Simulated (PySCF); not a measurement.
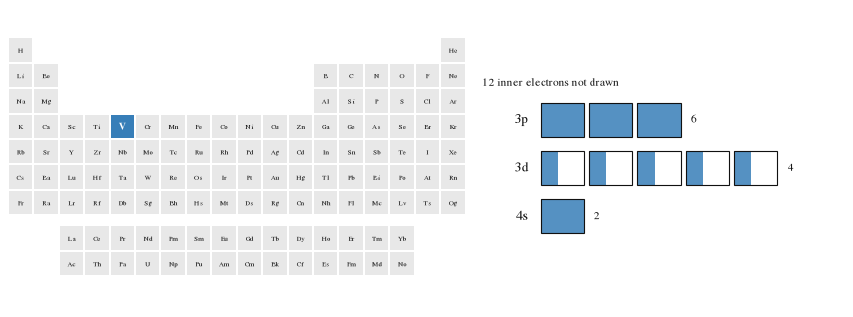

*Left, the place of vanadium in the periodic table; right, the outer shells of the nominal configuration: a box for each of the 2l + 1 orbitals, shaded by the share of the shell that is filled, with the electron count at the right.*

V⁻: atomic calculation

- system: V⁻, configuration 1s2 2s2 2p6 3s2 3p6 3d4 4s2, multiplicity 5.
- method: unrestricted PBE0, x2c-QZVPPall plus 1 even-tempered diffuse shell per l, spin-free X2C-1e, Gaussian nucleus (PySCF)

## The input
```python
from pyscf import gto, scf, dft, mp, cc
import basis_set_exchange as bse
mol = gto.M(atom="V 0 0 0", charge=-1, spin=4, symmetry="D2h",
            basis=gto.basis.parse(bse.get_basis("x2c-QZVPPall", elements=["V"], fmt="nwchem", augment_diffuse=1)),
            nucmod="G")
mf = dft.UKS(mol, xc="PBE0").sfx2c1e()
mf.irrep_nelec = {'Ag': (5, 4), 'B1g': (1, 0), 'B2g': (1, 0), 'B3g': (1, 0), 'B1u': (2, 2), 'B2u': (2, 2), 'B3u': (2, 2)}
mf.kernel()
```

The script is an equivalent of what the driver set up; the driver started from orbitals of its own, so the log can be shorter than this script's would be, and it computed the properties (radii, ⟨L²⟩, response) afterwards. It held the occupations shell by shell, which the script's counts by irreducible representation don't always enforce.

Hardware: 1 CPU thread, shared host.

## The program's output (extracts)
```
damping factor = 0
level_shift factor = 0
DIIS = <class 'pyscf.scf.diis.CDIIS'>
diis_start_cycle = 1
diis_space = 10
diis_damp = 0
SCF conv_tol = 1e-09
SCF conv_tol_grad = None
number electrons alpha = 14  beta = 10
XC functionals = PBE0
    C. Adamo and V. Barone.,  J. Chem. Phys. 110, 6158 (1999)
    M. Ernzerhof and G. E. Scuseria.,  J. Chem. Phys. 110, 5029 (1999)
cycle= 1 E= -949.01804300887  delta_E= -0.0189  |g|= 0.0453  |ddm|= 2.05
cycle= 2 E= -949.018745103153  delta_E= -0.000702  |g|= 0.0562  |ddm|= 0.682
cycle= 3 E= -949.020015495372  delta_E= -0.00127  |g|= 0.0181  |ddm|= 0.0663
cycle= 4 E= -949.020350852411  delta_E= -0.000335  |g|= 0.00259  |ddm|= 0.221
cycle= 5 E= -949.020412574177  delta_E= -6.17e-05  |g|= 0.000688  |ddm|= 0.118
cycle= 6 E= -949.020414313404  delta_E= -1.74e-06  |g|= 0.000675  |ddm|= 0.0153
cycle= 7 E= -949.020414636665  delta_E= -3.23e-07  |g|= 3.54e-05  |ddm|= 0.00218
cycle= 8 E= -949.020414643987  delta_E= -7.32e-09  |g|= 1.05e-05  |ddm|= 0.000966
cycle= 9 E= -949.020414644276  delta_E= -2.89e-10  |g|= 2.02e-06  |ddm|= 0.000161
converged SCF energy = -949.020414644276  <S^2> = 6.0750592  2S+1 = 5.0299341
```

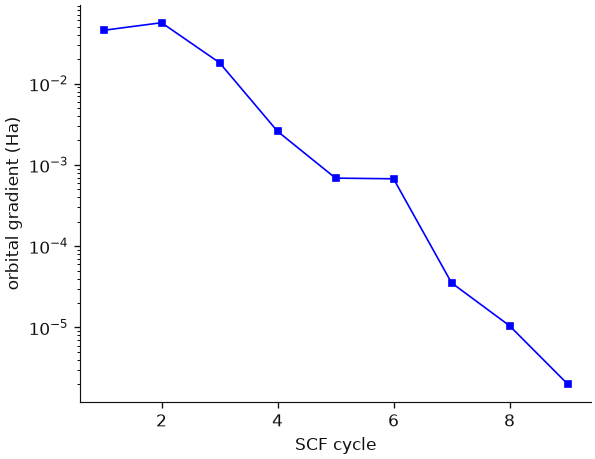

*Convergence: orbital gradient against the SCF cycle.*

The residual falls almost steadily, with no more than small rises or pauses. It goes from 0.045 to 2.0×10⁻⁶ in 9 steps.

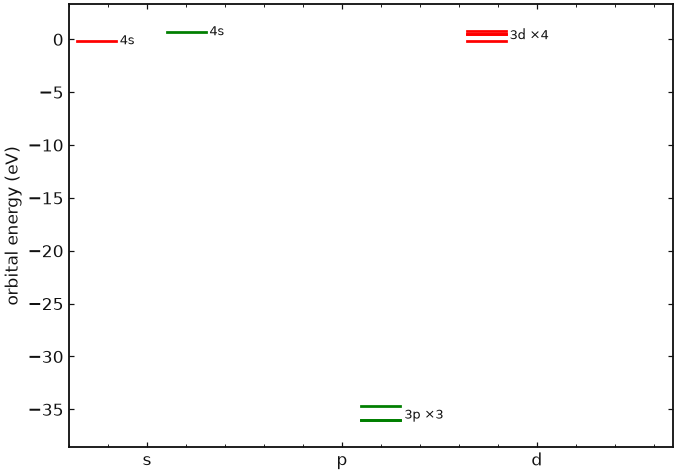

*Orbital energies of the mean field, from the top down to −36.0 eV, by angular momentum, α spin at the left of each column and β at the right; ×n counts the orbitals under one label.*

The highest filled orbital is 3d α at 0.736 eV, the lowest empty one p β at 2.15 eV. A filled level above zero isn't a property of the atom (see the remarks).

## Results in brief

| quantity | value |
| --- | --- |
| outcome | converged; a filled orbital lies above zero |
| total energy | −949.020415 hartree |
| ⟨S²⟩ | 6.075 |
| ⟨L²⟩ | 6.03 |
| SCF iterations | 9 |
| CPU time | 3.3 s (integrals apart) |

## Remarks

The highest filled orbital (3d, 0.736 eV) lies above zero. That is common for anions, where the functional's self-interaction leaves the outer electrons unbound; only the finite basis holds them, so such levels depend on it.
